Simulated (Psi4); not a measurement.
# Single-point calculation of CHF$_{2}$O

System: CHF$_{2}$O, multiplicity 2.
Method: ZAPT2/pcseg-2, ROHF (Psi4 1.11).

The run did not end well. The geometry comes from this level: PBE0-D4/def2-TZVP.

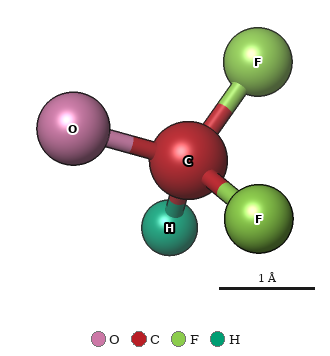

Fig. 1: The structure as given in the input (ball-and-stick view, seen at a tilt). Bond lengths as drawn: C–F 1.35 Å, C–H 1.11 Å and C–O 1.32 Å.

The input (chf2o.json)
```
{
  "schema_name": "qcschema_input",
  "schema_version": 1,
  "molecule": {
    "schema_name": "qcschema_molecule",
    "schema_version": 2,
    "symbols": ["O", "C", "F", "F", "H"],
    "geometry": [-1.02347567, -0.73264682, 2.15031936, 0.02078699, 0.00226767, 0.00774788, 2.083801, -1.3379261, -0.64779812, -1.55977994, -0.06462863, -1.98704702, 0.57315393, 1.99366106, 0.39835427],
    "molecular_charge": 0,
    "molecular_multiplicity": 2
  },
  "driver": "energy",
  "model": {
    "method": "zapt2",
    "basis": "pcseg-2"
  },
  "keywords": {
    "reference": "rohf",
    "scf_type": "df",
    "freeze_core": true,
    "dft_spherical_points": 600
  }
}
```

Machine: 1 thread of Intel Xeon (Granite Rapids), 16 GiB of memory available, shared host.

Launch command:
```bash
psi4 --qcschema chf2o.json -n 1 --memory 1600MB
```

File result.json
```
{
 "driver": "energy",
 "model": {
  "method": "zapt2",
  "basis": "pcseg-2"
 }
}
```

What the run reported

- outcome: stopped at the time limit
- wall time: 60 s
- peak memory: 0.44 GiB

Some settings of this run were drawn to be unusual or wrong (dft_spherical_points set to 600). The run was cut off by its time limit, so the output is incomplete.
